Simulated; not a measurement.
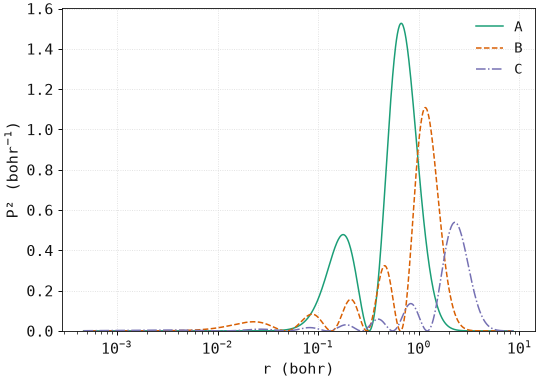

System: the hassium ion Hs⁺, configuration [Rn] 5f14 6d6 7s1 (high spin). Level of theory: scalar-relativistic Kohn-Sham, PBEsol, spin-polarised, spherical densities, finite nucleus. Computed with the in-house radial solver.

The plot shows the radial probability densities P² of 6p up, 7s up and 5f up.

### Which curve belongs to which orbital?

A is 5f up; B is 6p up; C is 7s up. 5f up: outer maximum at 0.670 bohr, ⟨r⟩ = 0.804 bohr, 1 node, eigenvalue −51.1 eV; 6p up: outer maximum at 1.16 bohr, ⟨r⟩ = 1.30 bohr, 4 nodes, eigenvalue −56.0 eV; 7s up: outer maximum at 2.29 bohr, ⟨r⟩ = 2.60 bohr, 6 nodes, eigenvalue −16.0 eV.

Run time: the run behind this took 0.49 s of wall time on one thread (processor not recorded).
